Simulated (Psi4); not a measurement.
## Field calculation of C₄H₆F₈O₃Ru (part 1 of 2)

C₄H₆F₈O₃Ru, SMILES [OH2]->[Ru]12(<-[OH2])(<-[OH2])(<-[C](F)(F)=[C]->1(F)F)<-[C](F)(F)=[C]->2(F)F, computed with M08-HX/def2-TZVPPD, RKS, core potentials def2, in an applied electric field (Psi4 1.11).

The geometry comes from this level: GFN2-xTB.

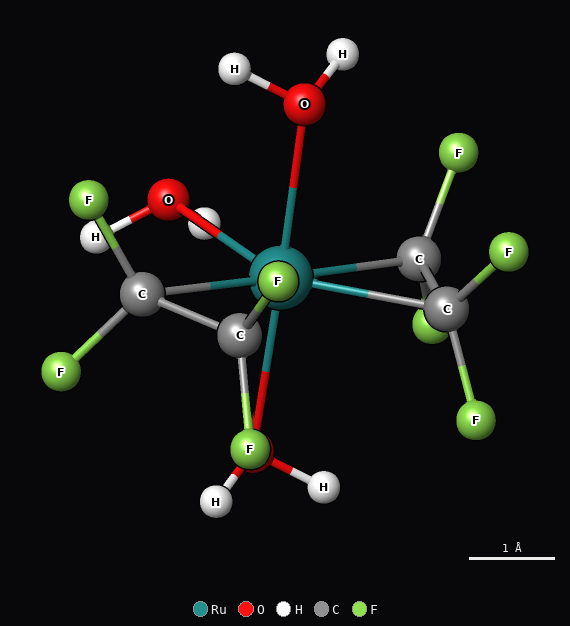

*The structure as given in the input (ball-and-stick view, seen at a tilt). Sticks mark near contacts.*

## Input (job.dat)
```
memory 3300 mb

molecule molecule1 {
  Ru    -0.007920     0.080350    -0.032230
  O      0.198890    -1.951800    -0.998540
  H     -0.523020    -2.542400    -0.734650
  H      1.024970    -2.384980    -0.735290
  O     -0.212350     2.104720     0.843930
  H     -1.048450     2.535600     0.616220
  H      0.514720     2.696850     0.604590
  O     -0.087470     1.066280    -2.219920
  H     -0.822080     0.639160    -2.674640
  H      0.723310     0.791710    -2.662790
  C      1.521320    -0.336040     1.192180
  F      1.784850    -1.661230     1.363620
  F      1.618360     0.301870     2.368950
  C      1.969930     0.286690    -0.021380
  F      2.729500    -0.465070    -0.882310
  F      2.519860     1.537070     0.057320
  C     -1.443160    -0.627870     1.171550
  F     -1.678420    -0.022360     2.346170
  F     -1.446650    -1.979110     1.341260
  C     -1.988160    -0.102050    -0.048540
  F     -2.771590     1.017690     0.023020
  F     -2.576440    -0.985070    -0.918530
  symmetry c1
  no_reorient
  no_com
}

set reference rks
set scf_type df
set perturb_h true
set perturb_with dipole
set perturb_dipole [0.001, 0.0, 0.0]
set diis_max_vecs 3

e, wfn = energy('m08-hx/def2-TZVPPD', return_wfn=True)
```

Run on 1 thread of Intel Xeon (Sapphire Rapids), 192 GiB of memory available, shared host.

Run as:
```bash
psi4 -n 1 job.dat job.out
```

## What the program printed
```
Psi4 1.11 release

   => Loading Basis Set <=

    Name: DEF2-TZVPPD
    Role: ORBITAL
    Keyword: BASIS

    !!!  WARNING: ECP capability is in beta. Please check occupations closely.  !!!

         ---------------------------------------------------------
                                   SCF
                              RKS Reference
                        1 Threads,   3147 MiB Core
         ---------------------------------------------------------

  ==> Geometry <==

    Molecular point group: c1
    Full point group: C1

    Geometry (in Angstrom), charge = 0, multiplicity = 1:

       Center              X                  Y                   Z               Mass
    ------------   -----------------  -----------------  -----------------  -----------------
         RU          -0.007920000000     0.080350000000    -0.032230000000   101.904344100000
         O            0.198890000000    -1.951800000000    -0.998540000000    15.994914619570
         H           -0.523020000000    -2.542400000000    -0.734650000000     1.007825032230
         H            1.024970000000    -2.384980000000    -0.735290000000     1.007825032230
         O           -0.212350000000     2.104720000000     0.843930000000    15.994914619570
         H           -1.048450000000     2.535600000000     0.616220000000     1.007825032230
         H            0.514720000000     2.696850000000     0.604590000000     1.007825032230
         O           -0.087470000000     1.066280000000    -2.219920000000    15.994914619570
         H           -0.822080000000     0.639160000000    -2.674640000000     1.007825032230
         H            0.723310000000     0.791710000000    -2.662790000000     1.007825032230
         C            1.521320000000    -0.336040000000     1.192180000000    12.000000000000
         F            1.784850000000    -1.661230000000     1.363620000000    18.998403162730
         F            1.618360000000     0.301870000000     2.368950000000    18.998403162730
         C            1.969930000000     0.286690000000    -0.021380000000    12.000000000000
         F            2.729500000000    -0.465070000000    -0.882310000000    18.998403162730
         F            2.519860000000     1.537070000000     0.057320000000    18.998403162730
         C           -1.443160000000    -0.627870000000     1.171550000000    12.000000000000
         F           -1.678420000000    -0.022360000000     2.346170000000    18.998403162730
         F           -1.446650000000    -1.979110000000     1.341260000000    18.998403162730
         C           -1.988160000000    -0.102050000000    -0.048540000000    12.000000000000
         F           -2.771590000000     1.017690000000     0.023020000000    18.998403162730
         F           -2.576440000000    -0.985070000000    -0.918530000000    18.998403162730

  Running in c1 symmetry.

  Rotational constants: A =      0.01952  B =      0.01327  C =      0.01219 [cm^-1]
  Rotational constants: A =    585.34167  B =    397.88670  C =    365.46679 [MHz]
  Nuclear repulsion = 1669.215171158179373

  Charge       = 0
  Multiplicity = 1
  Electrons    = 142
  Nalpha       = 71
  Nbeta        = 71

  ==> Algorithm <==

  SCF Algorithm Type is DF.
  DIIS enabled.
  MOM disabled.
  Fractional occupation disabled.
  Guess Type is SAD.
  Energy threshold   = 1.00e-06
  Density threshold  = 1.00e-06
  Integral threshold = 1.00e-12

  ==> Primary Basis <==

  Basis Set: DEF2-TZVPPD
    Blend: DEF2-TZVPPD
    Number of shells: 264
    Number of basis functions: 746
    Number of Cartesian functions: 857
    Spherical Harmonics?: true
    Max angular momentum: 4

  Core potential: DEF2-TZVPPD
    Number of shells: 4
    Number of ECP primitives: 14
    Number of ECP core electrons: 28
    Max angular momentum: 3

  ==> DFT Potential <==

   => LibXC <=

    Version 7.1.2

   => Composite Functional: M08-HX <=

    Deriv               =              1
    GGA                 =           TRUE
    Meta                =           TRUE

    Exchange Hybrid     =           TRUE
    MP2 Hybrid          =          FALSE

   => Exchange Functionals <=

    1.0000   XC_HYB_MGGA_X_M08_HX

   => Exact (HF) Exchange <=

    0.5223               HF

   => Correlation Functionals <=

    1.0000   XC_MGGA_C_M08_HX

   => LibXC Density Thresholds  <==

    XC_MGGA_C_M08_HX:  1.00E-15
    XC_HYB_MGGA_X_M08_HX:  1.00E-15

   => Molecular Quadrature <=

    Radial Scheme          =       TREUTLER
    Pruning Scheme         =           NONE
    Nuclear Scheme         =       TREUTLER

    Blocking Scheme        =         OCTREE
    BS radius alpha        =              1
    Pruning alpha          =              1
    Radial Points          =             75
    Spherical Points       =            302
    Total Points           =         460199
    Total Blocks           =           3394
    Max Points             =            256
    Max Functions          =            584
    Weights Tolerance      =       1.00E-15

   => Loading Basis Set <=

    Name: (DEF2-TZVPPD AUX)
    Role: JKFIT
    Keyword: DF_BASIS_SCF

  ==> Integral Setup <==

  ==> DiskDFJK: Density-Fitted J/K Matrices <==

    J tasked:                  Yes
    K tasked:                  Yes
    wK tasked:                  No
    Integrals threads:           1
    Memory [MiB]:             2124
    Algorithm:                Disk
    Integral Cache:           NONE
    Schwarz Cutoff:          1E-12
    Fitting Condition:       1E-10

   => Auxiliary Basis Set <=

  Basis Set: (DEF2-TZVPPD AUX)
    Blend: DEF2-UNIVERSAL-JKFIT
    Number of shells: 460
    Number of basis functions: 1510
    Number of Cartesian functions: 1883
    Spherical Harmonics?: true
    Max angular momentum: 6

  Cached 1.6% of DFT collocation blocks in 0.228 [GiB].

  Perturbing V by 0.001000 mu(x).
  Minimum eigenvalue in the overlap matrix is 1.2503156149E-06.
  Reciprocal condition number of the overlap matrix is 7.1841500751E-08.
    Using symmetric orthogonalization.

  ==> Pre-Iterations <==

  SCF Guess: Superposition of Atomic Densities via on-the-fly atomic UHF (no occupation information).

   -------------------------
    Irrep   Nso     Nmo
   -------------------------
     A        746     746
   -------------------------
    Total     746     746
   -------------------------

  ==> Iterations <==

                           Total Energy        Delta E     RMS |[F,P]|

   @DF-RKS iter SAD: -1274.15580705186335   -1.27416e+03   0.00000e+00
   @DF-RKS iter   1: -1274.48407987125825   -3.28273e-01   2.03607e-03 DIIS/ADIIS
   @DF-RKS iter   2: -1272.23199058372302    2.25209e+00   3.96363e-03 DIIS/ADIIS
   @DF-RKS iter   3: -1275.22376339555967   -2.99177e+00   6.67639e-04 DIIS/ADIIS
   @DF-RKS iter   4: -1275.29171101654242   -6.79476e-02   3.27814e-04 DIIS/ADIIS
   @DF-RKS iter   5: -1275.31431762115676   -2.26066e-02   5.68728e-05 DIIS
   @DF-RKS iter   6: -1275.31486816465008   -5.50543e-04   4.89448e-05 DIIS
   @DF-RKS iter   7: -1275.31536421042915   -4.96046e-04   1.71647e-05 DIIS
   @DF-RKS iter   8: -1275.31544475526471   -8.05448e-05   6.36765e-06 DIIS
   @DF-RKS iter   9: -1275.31545966237195   -1.49071e-05   4.71019e-06 DIIS
   @DF-RKS iter  10: -1275.31546509194823   -5.42958e-06   1.92179e-06 DIIS
   @DF-RKS iter  11: -1275.31546676731978   -1.67537e-06   1.46287e-06 DIIS
   @DF-RKS iter  12: -1275.31546731372691   -5.46407e-07   5.58422e-07 DIIS
  Energy and wave function converged.

  ==> Post-Iterations <==

   Electrons on quadrature grid:
      Ntotal   =  141.9998392988 ; deviation = -1.607e-04

    Orbital Energies [Eh]
    ---------------------

    Doubly Occupied:

       1A    -25.246602     2A    -25.245579     3A    -25.244911
       4A    -25.242613     5A    -25.241669     6A    -25.241219
       7A    -25.239779     8A    -25.238093     9A    -19.686460
      10A    -19.685985    11A    -19.681697    12A    -10.691309
      13A    -10.689254    14A    -10.671985    15A    -10.669336
      16A     -3.210142    17A     -2.030497    18A     -2.011943
      19A     -2.009613    20A     -1.397432    21A     -1.393395
      22A     -1.381357    23A     -1.376902    24A     -1.338271
      25A     -1.334369    26A     -1.328118    27A     -1.323663
      28A     -1.196781    29A     -1.194278    30A     -1.193471
      31A     -0.889222    32A     -0.870220    33A     -0.735041
      34A     -0.730753    35A     -0.692171    36A     -0.689339
      37A     -0.682313    38A     -0.677388    39A     -0.663695
      40A     -0.662508    41A     -0.658684    42A     -0.639157
      43A     -0.620121    44A     -0.615604    45A     -0.611515
      46A     -0.598362    47A     -0.587673    48A     -0.574038
      49A     -0.558620    50A     -0.554406    51A     -0.552102
      52A     -0.550895    53A     -0.543847    54A     -0.539875
      55A     -0.533505    56A     -0.528069    57A     -0.523848
      58A     -0.519727    59A     -0.516857    60A     -0.513032
      61A     -0.506624    62A     -0.501843    63A     -0.484135
      64A     -0.477282    65A     -0.471582    66A     -0.371925
      67A     -0.365775    68A     -0.342108    69A     -0.329245
      70A     -0.316530    71A     -0.287577

    Virtual:

      72A     -0.055730    73A     -0.032480    74A     -0.028448
      75A     -0.007784    76A      0.003502    77A      0.015888
      78A      0.018587    79A      0.022698    80A      0.023066
      81A      0.028564    82A      0.040565    83A      0.049178
      84A      0.049823    85A      0.057492    86A      0.060580
      87A      0.062315    88A      0.066177    89A      0.071861
      90A      0.083901    91A      0.088834    92A      0.094865
      93A      0.102050    94A      0.103442    95A      0.105616
      96A      0.111228    97A      0.113071    98A      0.117498
      99A      0.120833   100A      0.122183   101A      0.126036
     102A      0.129820   103A      0.141936   104A      0.144949
     105A      0.152189   106A      0.153528   107A      0.155464
     108A      0.168541   109A      0.169977   110A      0.175152
     111A      0.177790   112A      0.179715   113A      0.180316
     114A      0.186639   115A      0.197699   116A      0.202834
     117A      0.216012   118A      0.219455   119A      0.221046
     120A      0.222150   121A      0.225279   122A      0.230437
     123A      0.235326   124A      0.235897   125A      0.245822
     126A      0.249035   127A      0.253746   128A      0.255642
     129A      0.257242   130A      0.260679   131A      0.265600
     132A      0.268852   133A      0.275142   134A      0.278427
     135A      0.280584   136A      0.289438   137A      0.290503
     138A      0.293979   139A      0.306174   140A      0.307129
     141A      0.308449   142A      0.312191   143A      0.316828
     144A      0.320570   145A      0.325996   146A      0.329665
     147A      0.331313   148A      0.336110   149A      0.338472
     150A      0.345947   151A      0.347711   152A      0.352034
     153A      0.354814   154A      0.358635   155A      0.361209
     156A      0.362536   157A      0.369069   158A      0.378148
     159A      0.380991   160A      0.388829   161A      0.395637
     162A      0.397549   163A      0.404607   164A      0.407625
     165A      0.411338   166A      0.413912   167A      0.416459
     168A      0.420882   169A      0.424102   170A      0.426401
     171A      0.435109   172A      0.435910   173A      0.440345
     174A      0.446234   175A      0.448200   176A      0.454299
     177A      0.455523   178A      0.463895   179A      0.469540
     180A      0.476531   181A      0.481202   182A      0.487572
     183A      0.494668   184A      0.497369   185A      0.517844
     186A      0.520415   187A      0.526885   188A      0.527564
     189A      0.539858   190A      0.541250   191A      0.551203
     192A      0.564073   193A      0.568740   194A      0.576449
     195A      0.577237   196A      0.585890   197A      0.588986
     198A      0.597179   199A      0.597840   200A      0.610481
     201A      0.617001   202A      0.620062   203A      0.630934
     204A      0.637551   205A      0.640954   206A      0.650392
     207A      0.654302   208A      0.655307   209A      0.669161
     210A      0.673098   211A      0.676527   212A      0.687004
     213A      0.698896   214A      0.704891   215A      0.706234
     216A      0.716181   217A      0.719306   218A      0.722848
     219A      0.733496   220A      0.734560   221A      0.740257
     222A      0.756803   223A      0.758037   224A      0.760396
     225A      0.763988   226A      0.770376   227A      0.776992
     228A      0.787851   229A      0.790649   230A      0.794274
     231A      0.803446   232A      0.808414   233A      0.813203
     234A      0.814571   235A      0.820366   236A      0.831945
     237A      0.834661   238A      0.838451   239A      0.844302
     240A      0.855256   241A      0.858320   242A      0.867984
     243A      0.871485   244A      0.876558   245A      0.884471
```

Timing: the Psi4 run behind this (22 atoms in its input) took 16 min of wall time on one thread of Intel Xeon Platinum 8488C (Sapphire Rapids). The machine was shared with other jobs, which can slow a run.
